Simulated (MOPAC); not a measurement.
**CH5BFNO (SMILES COB(N)F): PM6**

What is the vertical ionisation energy of CH5BFNO at PM6? 

Program for the calculation: MOPAC 23.2.5.

8 further runs of the same task are left out: 8 set aside as unsound or not needed.

## 1. Starting point

CH5BFNO has 10 atoms, charge 0, and is taken as a singlet. SMILES: `COB(N)F`. Geometry: optimised at PM6. This is one conformer, not always the lowest.

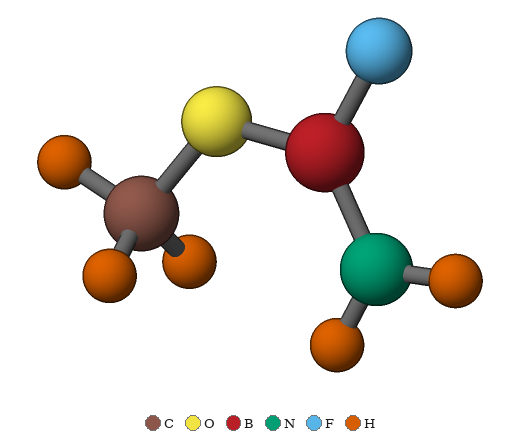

The structure, seen from a chosen angle (carbon brown, oxygen yellow, boron red, nitrogen teal, fluorine blue, hydrogen orange).

## 2. Vibrational wavenumbers at PM6

ch5bfno.mop reads:

```
PM6 THERMO(298,398,100) FORCE THREADS=1 AUX(PRECISION=6)
job CH5BFNO

C     -1.357020 1     0.268926 1    -0.502216 1
O     -0.084097 1     0.107579 1    -1.118823 1
B      1.039820 1    -0.154197 1    -0.344253 1
N      1.135664 1    -0.295702 1     1.065473 1
F      2.108410 1    -0.265782 1    -1.148851 1
H     -1.350346 1     1.130144 1     0.174689 1
H     -1.652780 1    -0.649820 1     0.015774 1
H     -2.031024 1     0.459184 1    -1.351632 1
H      0.349928 1    -0.216097 1     1.668060 1
H      2.003724 1    -0.486385 1     1.517605 1
```

The run is started by

```console
$ mopac ch5bfno.mop
```

ch5bfno.out:

```text
MOPAC v23.2.5
PM6 CALCULATION RESULTS
[...]
           Empirical Formula: C H5 N O B F  =    10 atoms
      MOLECULAR POINT GROUP   :   Cs
[...]
 DIPOLE           X         Y         Z       TOTAL
 POINT-CHG.    -3.633     1.933     0.000     4.115
 HYBRID         0.111     0.362     0.003     0.378
 SUM           -3.522     2.295     0.003     4.204
          GRADIENT NORM =   0.10606
[...]
          ZERO POINT ENERGY      42.255 KCAL/MOL
[...]
 FREQUENCY           109.68         C  1 -- O  2         +32.4% (401.5%)      0.0%
[...]
 FREQUENCY           139.79         C  1 -- H  8         +33.5% (379.2%)      0.0%
[...]
 FREQUENCY          2674.65         C  1 -- H  8         +58.3% ( 78.6%)     99.7%
[...]
 FREQUENCY          2753.22         C  1 -- H  8         +41.2% ( 61.7%)     97.1%
[...]
 FREQUENCY          2844.89         N  4 -- H 10         +86.9% ( 94.7%)     99.8%
[...]
 FREQUENCY          2862.39         N  4 -- H  9         +88.6% ( 93.7%)     99.7%
[...]
   TEMP. (K)   PARTITION FUNCTION   H.O.F.    ENTHALPY  HEAT CAPACITY ENTROPY
                                   KCAL/MOL   CAL/MOLE    CAL/K/MOL  CAL/K/MOL
 298.00  VIB.     0.2130D+02                  2396.9556    15.7221    14.1215
         ROT.     0.9029D+05                   888.2803     2.9808    25.6564
         INT.     0.1923D+07                  3285.2359    18.7029    39.7779
         TRA.     0.6515D+27                  1480.4672     4.9680    38.9315
         TOT.                     -182.027    4765.7030    23.6709    78.7093
 298.00  VIB.     0.2130D+02                  2396.9556    15.7221    14.1215
         ROT.     0.9029D+05                   888.2803     2.9808    25.6564
[...]
           FORCE CONSTANT IN CARTESIAN COORDINATES (Millidynes/A)
    ATOM   CHEMICAL       X               Y               Z
   NUMBER   SYMBOL  FORCE CONSTANT  FORCE CONSTANT  FORCE CONSTANT
      1       C        6.695173        6.330193        6.179787
      2       O        7.788224        4.796731        0.706248
      3       B        9.106635        9.412196        1.371390
      4       N        7.738109        9.391694        0.154765
      5       F        6.605620        0.868567        0.220073
      6       H        1.233223        1.217056        2.918520
      7       H        1.237195        1.222902        2.908701
      8       H        1.009542        3.837264        0.527352
      9       H        4.416572        1.046164        0.050049
     10       H        2.192447        3.244600        0.085032
[...]
 * JOB ENDED NORMALLY *
[...]
```

Run time: 0.12 s. Hardware: 1 thread of Arm Neoverse V1, shared host.

## 3. The doublet cation: the energy at PM6

run.mop reads:

```
PM6 UHF 1SCF DOUBLET DISP CHARGE=1 AUX(PRECISION=6) T=10M THREADS=1
PM6 energy

C     -1.357020 +1     0.268926 +1    -0.502216 +1
O     -0.084097 +1     0.107579 +1    -1.118823 +1
B      1.039820 +1    -0.154197 +1    -0.344253 +1
N      1.135664 +1    -0.295702 +1     1.065473 +1
F      2.108410 +1    -0.265782 +1    -1.148851 +1
H     -1.350346 +1     1.130144 +1     0.174689 +1
H     -1.652780 +1    -0.649820 +1     0.015774 +1
H     -2.031024 +1     0.459184 +1    -1.351632 +1
H      0.349928 +1    -0.216097 +1     1.668060 +1
H      2.003724 +1    -0.486385 +1     1.517605 +1
```

The run is started by

```console
$ mopac run.mop
```

run.out:

```text
MOPAC v23.2.5
PM6 CALCULATION RESULTS
[...]
           Empirical Formula: C H5 N O B F  =    10 atoms
      MOLECULAR POINT GROUP   :   Cs
[...]
     SCF FIELD WAS ACHIEVED
[...]
                              SUM =         42.28130 KCAL/MOL = FINAL HEAT OF FORMATION
          TOTAL ENERGY            =      -1182.26961 EV
          ELECTRONIC ENERGY       =      -3381.59511 EV
          CORE-CORE REPULSION     =       2199.32550 EV
          COSMO AREA              =        108.74 SQUARE ANGSTROMS
          COSMO VOLUME            =         92.59 CUBIC ANGSTROMS
          IONIZATION POTENTIAL    =         16.572714 EV
          ALPHA SOMO LUMO (EV)    =        -17.314 -5.585
          BETA  SOMO LUMO (EV)    =        -16.573 -9.321
          NO. OF ALPHA ELECTRONS  =         15
          NO. OF BETA  ELECTRONS  =         14
          MOLECULAR WEIGHT        =         76.8650         POINT GROUP:  Cs
[...]
                             CARTESIAN COORDINATES
   1    C       -1.357020000     0.268926000    -0.502216000
   2    O       -0.084097000     0.107579000    -1.118823000
   3    B        1.039820000    -0.154197000    -0.344253000
   4    N        1.135664000    -0.295702000     1.065473000
   5    F        2.108410000    -0.265782000    -1.148851000
   6    H       -1.350346000     1.130144000     0.174689000
   7    H       -1.652780000    -0.649820000     0.015774000
   8    H       -2.031024000     0.459184000    -1.351632000
   9    H        0.349928000    -0.216097000     1.668060000
  10    H        2.003724000    -0.486385000     1.517605000
           Empirical Formula: C H5 N O B F  =    10 atoms
[...]
              NET ATOMIC CHARGES AND DIPOLE CONTRIBUTIONS
  ATOM NO.   TYPE          CHARGE      No. of ELECS.   s-Pop       p-Pop
    1          C          -0.236691        4.2367     1.10998     3.12671
    2          O          -0.237176        6.2372     1.79194     4.44523
    3          B           0.547013        2.4530     0.86942     1.58357
    4          N           0.010706        4.9893     1.45734     3.53195
    5          F          -0.186999        7.1870     1.95471     5.23229
    6          H           0.164962        0.8350     0.83504
    7          H           0.164870        0.8351     0.83513
    8          H           0.221242        0.7788     0.77876
    9          H           0.268274        0.7317     0.73173
   10          H           0.283799        0.7162     0.71620
 DIPOLE           X         Y         Z       TOTAL
 POINT-CHG.    -1.748    -0.328     6.992     7.215
 HYBRID         0.272    -0.090     0.486     0.564
 SUM           -1.475    -0.419     7.478     7.634
[...]
                    (S**2)  =    0.777537
[...]
 * JOB ENDED NORMALLY *
[...]
```

Run time: 0.04 s. Hardware: 1 thread of Arm Neoverse V1, shared host.

## 4. Summary of results

Level: PM6.

```
                                          quantity            value
                     run 2, PM6: heat of formation  -182.0 kcal/mol
            run 2, PM6: lowest harmonic wavenumber         110 cm⁻¹
           run 2, PM6: highest harmonic wavenumber        2862 cm⁻¹
                     run 2, PM6: zero-point energy     176.8 kJ/mol
                      doublet cation: total energy     -43.44761 Eh
        doublet cation: HOMO energy (over α and β)        -16.57 eV
        doublet cation: LUMO energy (over α and β)         -9.32 eV
                 doublet cation: heat of formation    42.3 kcal/mol
                              doublet cation: ⟨S²⟩            0.778
vertical ionisation energy (to the doublet cation)         9.727 eV
```

In words: The vertical ionisation energy comes to 9.73 eV (939 kJ/mol). All 24 modes (run 2, PM6) are real, so the shape is a minimum at this level.
